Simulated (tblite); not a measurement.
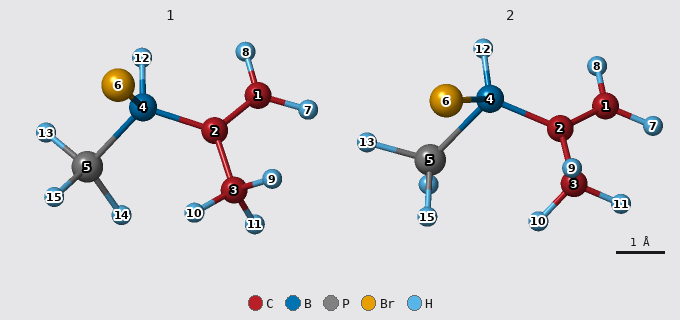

Two geometries of C$_{3}$H$_{9}$BBrP, drawn at one scale. One is the start of a relaxation, the other its converged end. Style: ball-and-stick. Shown at a tilt.

Computed with GFN2-xTB geometry optimisation, gas phase in tblite. 

Question: Which geometry has the lower energy?

Answer: Structure 2 is the relaxed one. Over 128 geometry steps the energy falls by 18.9 kcal/mol. The largest move after the best rigid fit is that of H14, 1.12 Å. Largest moves by element: H 1.12 Å, Br 0.42 Å, C 0.35 Å, B 0.23 Å, P 0.16 Å. Among the contacts that change: P5–Br6 3.213 → 2.846 Å, B4–P5 1.865 → 1.939 Å, P5–H13 1.417 → 1.379 Å, P5–H15 1.414 → 1.377 Å. Among the angles between lasting bonds that change: P5–B4–Br6 111.6° → 91.8°, B4–P5–H14 110.9° → 127.7°, H13–P5–H14 111.9° → 98.6°. Among other motions, groups turn about C2–C3 by about 55°, B4–P5 by about 45°.

Run time: the GFN2-xTB geometry optimisation behind this (15 atoms in its input) took 1.4 s of wall time on one thread of Arm Neoverse N1, with a peak memory of 0.18 GiB. The host was shared with other jobs, which can slow a run.
